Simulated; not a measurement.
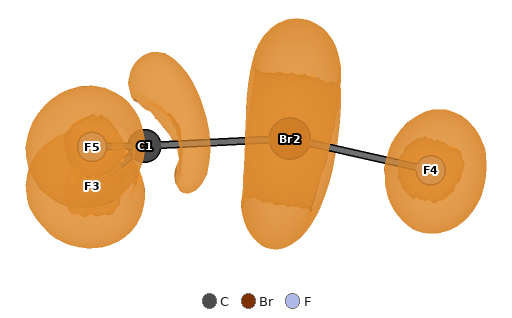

Figure 1: CBrF3 (SMILES F[Br+][C-](F)F). Isosurface of the ELF at 0.75 (orange), seen from one side. Only the valence region is drawn (cores and ρ < 0.01 e/Å³ removed).

Geometry: PBE0-D3(BJ)/def2-SVP.

Level of theory: isolated molecule in a Gaussian basis; Kohn-Sham density functional theory, functional PBE0.

Input

```
crystal:
  periodic: [false, false, false]
  atoms:
    - {symbol: C, position_ang: [0.362976, 0.291206, -0.593396]}
    - {symbol: Br, position_ang: [-0.652889, 0.061340, 1.012704]}
    - {symbol: F, position_ang: [0.889346, -0.685762, -1.238220]}
    - {symbol: F, position_ang: [-2.035500, -0.322620, 2.263991]}
    - {symbol: F, position_ang: [0.205796, 1.286587, -1.388280]}
basis:
  gaussian: {orbitals: def2-TZVPD}
hamiltonian: {xc: pbe0}
output: {forces: true, orbitals: {seedname: orbitals}}
```

Launched as:

```sh
dft run input.yaml --threads 1 --pin off --max-ram 2610MiB --events-out events.jsonl --progress --plain --runs-dir runs
```

Where are the electrons localised?

The ELF exceeds this value in two regions on F in which the atom's valence shell and bonds are merged, one region wrapped around Br (its lone pairs, merged into a ring or cap), one region wrapped around C (its valence shell) and one region wrapped around F (its lone pairs, merged into a ring or cap). Profiles from the grid: C–F (1.28 Å): the ELF peaks at about 0.85 between the atoms, as expected for a shared but strongly polarised pair. Br–F (1.90 Å): the ELF peaks at about 0.80 in the valence shell of F, 0.5 Å from its nucleus, and is about 0.40 at the midpoint.

Cost: the run behind this (5 atoms in its input) took 37 s (wall time) on one thread of AMD EPYC (Zen 3). The host was shared with other jobs. The program was a development build.
